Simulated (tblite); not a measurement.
## Geometry relaxation, with input and output: C5H8ClNSi2

System: C5H8ClNSi2, SMILES [SiH3][SiH2]c1ccc(Cl)cn1.
Method: GFN2-xTB geometry optimisation, gas phase (tblite 0.8.0).

It belongs to a series of runs on one base structure; here: SiH2 inserted into a Si-C bond.

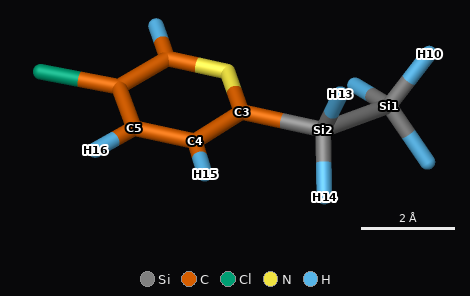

Figure 1. The structure as given in the input (stick view, seen at a tilt; atoms are numbered from 1 in the order of the input). Bond lengths as drawn: C–C 1.38 to 1.39 Å, C–Cl 1.76 Å, C–H 1.07 to 1.09 Å, C–N 1.34 to 1.37 Å, C–Si 1.86 Å, H–Si 1.46 to 1.49 Å and Si–Si 2.22 Å.

**Input**
```
{"job": {"kind": "relax", "xc": "GFN2-xTB", "basis": "xTB"}, "charge": 0, "multiplicity": 1}
Si    -3.149400    -0.058400     0.617200
Si    -1.617900     0.467500    -0.901000
C      0.106600     0.151700    -0.274800
C      1.114900     0.027100    -1.207900
C      2.399300    -0.212900    -0.740100
C      2.702800    -0.312900     0.603800
Cl     4.353800    -0.602600     1.125100
C      1.656400    -0.163500     1.485600
N      0.386500     0.056500     1.034300
H     -3.840500     1.186300     1.056200
H     -4.120700    -0.970300    -0.048200
H     -2.515500    -0.666300     1.782700
H     -1.771000     1.899300    -1.245500
H     -1.751300    -0.322600    -2.144500
H      0.922100     0.099200    -2.262900
H      3.237400    -0.324400    -1.429600
H      1.879500    -0.241800     2.539700
```

The first line tells a small driver script what to run in tblite; the rest is the geometry in Å.

Launched with:
```bash
OMP_NUM_THREADS=1 python <driver script> task.json out
```

**The program's output**
```
step      E/eV     max force
  0    -698.71365    1.757
  1    -698.83576    0.731
  2    -698.88771    0.691
  3    -698.93462    0.507
  4    -698.96563    0.462
  5    -698.99287    0.410
  6    -699.00944    0.354
  7    -699.02375    0.334
  8    -699.03920    0.350
  9    -699.05314    0.308
 10    -699.06221    0.238
 11    -699.06713    0.167
 12    -699.07000    0.153
 13    -699.07249    0.118
 14    -699.07463    0.122
 15    -699.07625    0.095
 16    -699.07732    0.081
 17    -699.07807    0.079
 18    -699.07879    0.091
 19    -699.07967    0.101
 20    -699.08064    0.109
 21    -699.08162    0.100
 22    -699.08256    0.084
 23    -699.08348    0.099
 24    -699.08428    0.075
 25    -699.08485    0.061
 26    -699.08521    0.040
 27    -699.08547    0.041
 28    -699.08576    0.048
 29    -699.08609    0.059
 30    -699.08645    0.047
 31    -699.08676    0.052
 32    -699.08700    0.044
 33    -699.08718    0.034
 34    -699.08736    0.036
 35    -699.08760    0.047
 36    -699.08793    0.058
 37    -699.08838    0.054
 38    -699.08896    0.066
 39    -699.08969    0.069
 40    -699.09044    0.091
 41    -699.09098    0.070
 42    -699.09126    0.038
 43    -699.09143    0.037
 44    -699.09162    0.053
 45    -699.09187    0.069
 46    -699.09213    0.057
 47    -699.09230    0.029
 48    -699.09240    0.024
 49    -699.09249    0.033
 50    -699.09262    0.046
 51    -699.09277    0.044
 52    -699.09289    0.029
 53    -699.09295    0.022
 54    -699.09301    0.026
 55    -699.09309    0.026
 56    -699.09318    0.022
 57    -699.09324    0.014
 58    -699.09327    0.012
 59    -699.09329    0.014
 60    -699.09332    0.013
 61    -699.09336    0.017
 62    -699.09340    0.015
 63    -699.09344    0.013
 64    -699.09348    0.014
 65    -699.09351    0.012
 66    -699.09353    0.013
 67    -699.09356    0.012
 68    -699.09359    0.019
 69    -699.09365    0.022
 70    -699.09371    0.021
 71    -699.09376    0.019
 72    -699.09378    0.011
 73    -699.09379    0.008
```

**Trajectory as extended XYZ (Å, eV, eV/Å), 6 of the 74 frames kept, from step=0 to step=73**
```
17
Properties=species:S:1:pos:R:3:forces:R:3 step=0 energy=-698.71365
Si   -3.1494   -0.0584    0.6172   -1.0430  -0.1390   0.7760
Si   -1.6179    0.4675   -0.9010   -0.1190   0.5090  -0.8270
C     0.1066    0.1517   -0.2748    0.8520  -0.0550   1.0410
C     1.1149    0.0271   -1.2079    1.0800  -0.2490   0.3000
C     2.3993   -0.2129   -0.7401    0.8450  -0.0610  -1.1080
C     2.7028   -0.3129    0.6038   -0.0110   0.0450  -0.1120
Cl    4.3538   -0.6026    1.1251   -0.5870   0.0920  -0.1260
C     1.6564   -0.1635    1.4856   -1.5910   0.2130  -0.7140
N     0.3865    0.0565    1.0343    1.1780  -0.1890   0.5070
H    -3.8405    1.1863    1.0562    0.0210  -0.4600  -0.0620
H    -4.1207   -0.9703   -0.0482    0.1030   0.2230   0.4130
H    -2.5155   -0.6663    1.7827   -0.2220  -0.1080   0.0830
H    -1.7710    1.8993   -1.2455    0.2710  -0.1750  -0.1500
H    -1.7513   -0.3226   -2.1445    0.1530   0.1850   0.0200
H     0.9221    0.0992   -2.2629   -0.0130   0.0160  -0.0850
H     3.2374   -0.3244   -1.4296   -0.3020   0.0420  -0.0510
H     1.8795   -0.2418    2.5397   -0.6150   0.1130   0.0960
17
Properties=species:S:1:pos:R:3:forces:R:3 step=15 energy=-699.07625
Si   -3.1869   -0.0712    0.6899   -0.0140   0.0170  -0.0160
Si   -1.6097    0.5006   -0.8901    0.0160   0.0320  -0.0880
C     0.1670    0.1705   -0.3149    0.0280  -0.0300  -0.0160
C     1.1976    0.0201   -1.2373    0.0370   0.0180  -0.0010
C     2.4853   -0.2178   -0.7977    0.0500  -0.0130  -0.0050
C     2.6982   -0.3043    0.5707   -0.0320  -0.0040   0.0160
Cl    4.2771   -0.5979    1.1997    0.0570  -0.0130   0.0060
C     1.6173   -0.1550    1.4303   -0.0530   0.0260  -0.0290
N     0.3958    0.0763    0.9917   -0.0770   0.0060   0.0250
H    -3.9392    1.1100    1.1267    0.0170  -0.0080   0.0300
H    -4.1906   -0.9749    0.1130    0.0120  -0.0110   0.0000
H    -2.6422   -0.7345    1.8719    0.0060   0.0110   0.0130
H    -1.6200    1.9125   -1.3254   -0.0110  -0.0680   0.0560
H    -1.6821   -0.2558   -2.1590   -0.0630   0.0300   0.0580
H     0.9798    0.0946   -2.2912    0.0260  -0.0040  -0.0230
H     3.3036   -0.3369   -1.4919    0.0200   0.0020   0.0130
H     1.7420   -0.2242    2.5038   -0.0200   0.0100  -0.0400
17
Properties=species:S:1:pos:R:3:forces:R:3 step=29 energy=-699.08609
Si   -3.1770   -0.0699    0.7041    0.0370   0.0030  -0.0100
Si   -1.6129    0.4940   -0.8984   -0.0130  -0.0010   0.0050
C     0.1759    0.1524   -0.3599   -0.0220   0.0060  -0.0290
C     1.2276    0.0158   -1.2630   -0.0090  -0.0060   0.0210
C     2.5077   -0.2197   -0.7939   -0.0180   0.0060  -0.0100
C     2.6922   -0.3041    0.5794   -0.0110  -0.0020  -0.0160
Cl    4.2641   -0.6043    1.2329   -0.0330   0.0120   0.0050
C     1.5932   -0.1480    1.4155   -0.0090  -0.0030  -0.0140
N     0.3786    0.0693    0.9525    0.0160  -0.0070  -0.0420
H    -3.9293    1.1038    1.1616    0.0160  -0.0070  -0.0060
H    -4.1772   -0.9782    0.1263    0.0080   0.0050   0.0190
H    -2.6305   -0.7279    1.8887    0.0120  -0.0030  -0.0040
H    -1.6235    1.9146   -1.2871   -0.0020  -0.0080  -0.0050
H    -1.7683   -0.2428   -2.1666    0.0120   0.0210   0.0010
H     1.0356    0.0940   -2.3239    0.0140  -0.0120   0.0560
H     3.3431   -0.3351   -1.4692   -0.0120   0.0020   0.0220
H     1.6936   -0.2021    2.4911    0.0120  -0.0060   0.0070
17
Properties=species:S:1:pos:R:3:forces:R:3 step=44 energy=-699.09162
Si   -3.1153   -0.0799    0.7202    0.0020  -0.0010   0.0050
Si   -1.6221    0.5057   -0.9389    0.0070  -0.0250   0.0460
C     0.1604    0.1414   -0.3997   -0.0080   0.0090   0.0130
C     1.2294   -0.0004   -1.2788   -0.0180   0.0010  -0.0010
C     2.5016   -0.2243   -0.7839   -0.0160   0.0040  -0.0080
C     2.6578   -0.3022    0.5926    0.0010   0.0060  -0.0020
Cl    4.2149   -0.5754    1.2867    0.0210  -0.0060   0.0010
C     1.5412   -0.1560    1.4060   -0.0090  -0.0030  -0.0070
N     0.3374    0.0577    0.9166   -0.0110   0.0090   0.0120
H    -3.8417    1.1035    1.1928   -0.0150  -0.0080   0.0080
H    -4.1369   -0.9958    0.1956   -0.0050   0.0090  -0.0030
H    -2.5340   -0.7314    1.8920    0.0290   0.0070  -0.0210
H    -1.6391    1.9356   -1.2861    0.0110   0.0140  -0.0130
H    -1.7912   -0.1891   -2.2258    0.0020  -0.0110  -0.0170
H     1.0546    0.0669   -2.3417    0.0240   0.0040  -0.0100
H     3.3518   -0.3315   -1.4408    0.0000  -0.0100   0.0060
H     1.6241   -0.2127    2.4834   -0.0150   0.0000  -0.0080
17
Properties=species:S:1:pos:R:3:forces:R:3 step=58 energy=-699.09327
Si   -3.0987   -0.0780    0.7233   -0.0020   0.0000   0.0010
Si   -1.6270    0.5116   -0.9523    0.0040   0.0020   0.0000
C     0.1529    0.1447   -0.4085    0.0020   0.0020   0.0030
C     1.2263   -0.0008   -1.2816    0.0000   0.0080   0.0000
C     2.4950   -0.2267   -0.7785   -0.0030  -0.0050   0.0010
C     2.6444   -0.3017    0.5989   -0.0020  -0.0060  -0.0020
Cl    4.2006   -0.5724    1.2989   -0.0070  -0.0040   0.0010
C     1.5224   -0.1567    1.4052    0.0030   0.0050   0.0010
N     0.3220    0.0591    0.9087    0.0030   0.0040   0.0020
H    -3.8321    1.0898    1.2233    0.0070   0.0030   0.0050
H    -4.1286   -0.9954    0.2187    0.0040  -0.0060  -0.0050
H    -2.4648   -0.7289    1.8671   -0.0020  -0.0040   0.0010
H    -1.6334    1.9424   -1.3012   -0.0020  -0.0070  -0.0100
H    -1.7928   -0.1854   -2.2399   -0.0030   0.0040   0.0070
H     1.0615    0.0672   -2.3461    0.0070  -0.0010  -0.0020
H     3.3494   -0.3413   -1.4290   -0.0060   0.0030  -0.0020
H     1.5960   -0.2154    2.4830   -0.0020   0.0020  -0.0010
17
Properties=species:S:1:pos:R:3:forces:R:3 step=73 energy=-699.09379
Si   -3.0856   -0.0798    0.7274   -0.0040   0.0000   0.0010
Si   -1.6285    0.5188   -0.9579   -0.0010  -0.0030   0.0030
C     0.1516    0.1586   -0.4112    0.0000   0.0030  -0.0030
C     1.2262    0.0077   -1.2818    0.0000   0.0010  -0.0020
C     2.4916   -0.2280   -0.7753   -0.0010  -0.0020  -0.0040
C     2.6373   -0.3060    0.6023   -0.0020  -0.0030  -0.0030
Cl    4.1881   -0.5968    1.3048    0.0020  -0.0010   0.0050
C     1.5151   -0.1491    1.4060   -0.0020   0.0020   0.0000
N     0.3176    0.0749    0.9065    0.0000   0.0020  -0.0030
H    -3.8165    1.0817    1.2452    0.0040   0.0000   0.0000
H    -4.1138   -0.9966    0.2170   -0.0030   0.0020   0.0020
H    -2.4459   -0.7432    1.8612    0.0000   0.0000  -0.0040
H    -1.6391    1.9429   -1.3312   -0.0050  -0.0010   0.0050
H    -1.8016   -0.1939   -2.2356    0.0070  -0.0030  -0.0010
H     1.0653    0.0757   -2.3469    0.0020   0.0030   0.0000
H     3.3461   -0.3482   -1.4244    0.0020  -0.0010  -0.0020
H     1.5852   -0.2067    2.4840    0.0020   0.0020   0.0050
```

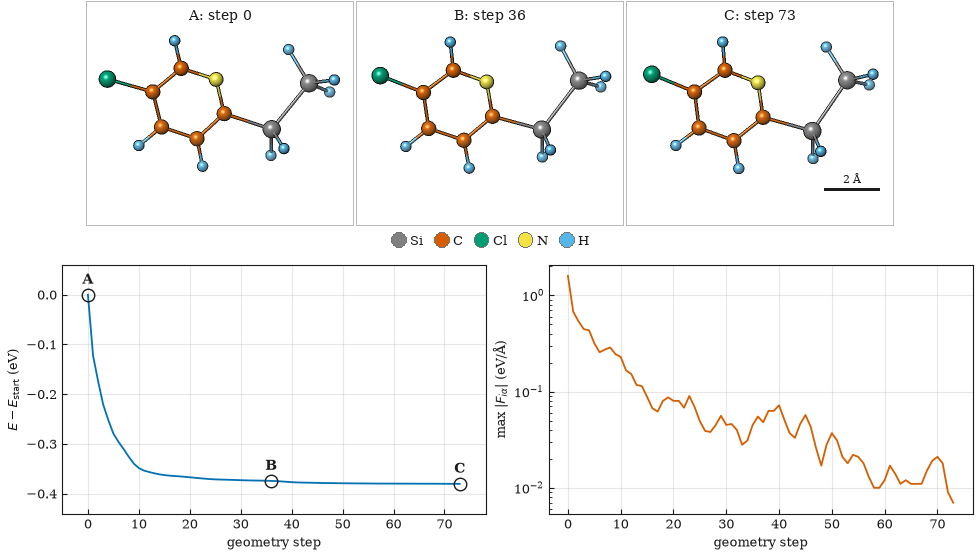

Figure 2. Frames of the relaxation (ball-and-stick view, seen at a tilt) above the curves, on which the letters mark them (steps are counted from 0).

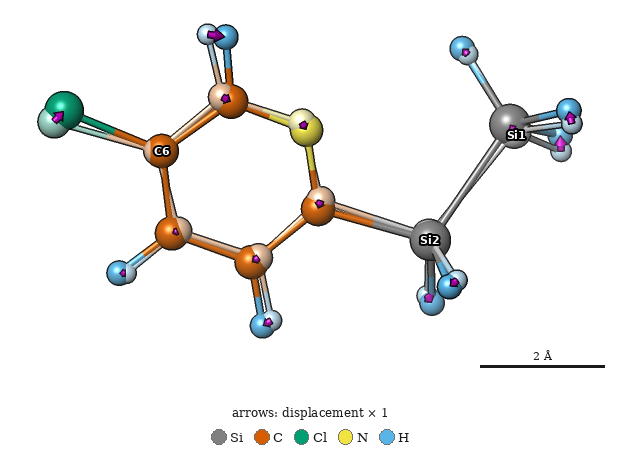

Figure 3. Start (faint) and end (solid) with the displacements as pink arrows, at true length (ball-and-stick view, seen at a tilt). The two geometries are laid on each other by the best rigid fit. The largest move after the best rigid fit is that of H17, 0.30 Å. Largest moves by element: H 0.30 Å, Cl 0.24 Å, C 0.16 Å, N 0.15 Å, Si 0.13 Å. Among the contacts that change: Si1–Si2 2.220 → 2.307 Å, C8–N9 1.366 → 1.317 Å, Si2–C3 1.862 → 1.897 Å, C6–Cl7 1.755 → 1.727 Å. Among the angles that change: Si2–C3–N9 122.2° → 114.5°, Si1–Si2–H13 108.5° → 115.6°, Si2–C3–C4 117.7° → 124.4°. The energy falls by 0.380 eV in 73 geometry steps. The largest force component goes from 1.6 to 0.007 eV/Å. (Atoms are counted from 1 in the order of the input.)

**Results in brief**

```tsv
quantity	value
outcome	converged
total energy	−699.0938 eV
hardware	1 CPU thread, shared host
wall time	2.2 s
peak memory	0.18 GiB
```

Hardware: one thread of Intel Xeon at 2.5 GHz. The machine was shared with other jobs.
